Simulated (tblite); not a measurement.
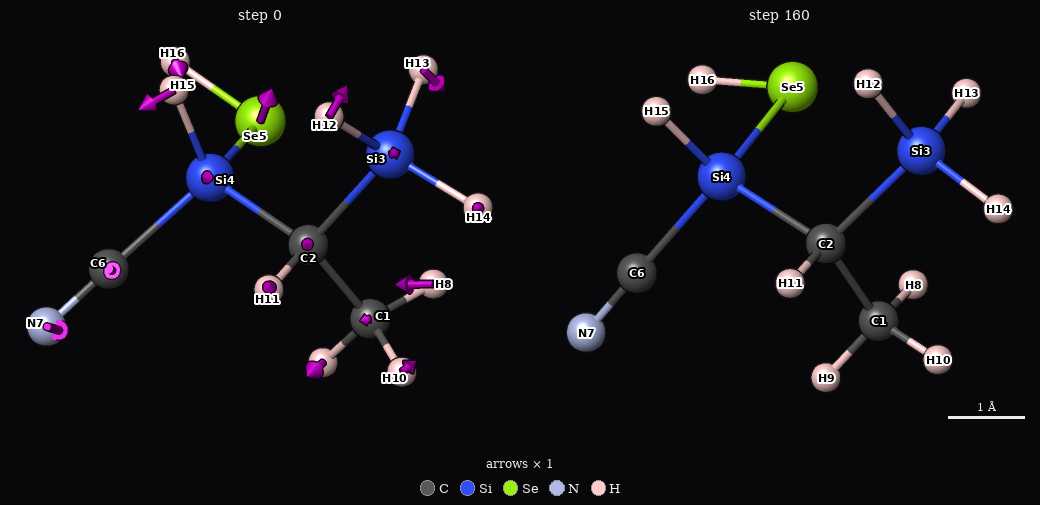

The structure of C3H9NSeSi2 before (left) and after (right) a relaxation, at one scale. The purple arrows give the displacements, at their true length.

The picture is a ball-and-stick view, seen from a free direction.

All numbers below come from GFN2-xTB geometry optimisation, gas phase in tblite. 

Q: Summarise the run.

A: After 160 geometry steps the energy has fallen by 0.402 eV. The largest move after the best rigid fit is that of N7, 0.68 Å. By element the largest moves are N 0.68 Å, Se 0.65 Å, H 0.60 Å, C 0.34 Å, Si 0.19 Å. Some distances before and after: Se5–H16 1.529 → 1.434 Å, C2–Si4 1.845 → 1.901 Å, Si4–Se5 2.239 → 2.294 Å, Si4–C6 1.834 → 1.873 Å. Among the angles between lasting bonds that change: Si4–Se5–H16 109.7° → 95.7°, C2–Si4–H15 109.5° → 115.7°, C2–Si4–Se5 114.3° → 108.6°. Among other motions, groups turn about C2–Si4 by about 25°, Si4–Se5 by about 20°. Cost: 1.1 s on 1 thread of Arm Neoverse V2 (shared host).
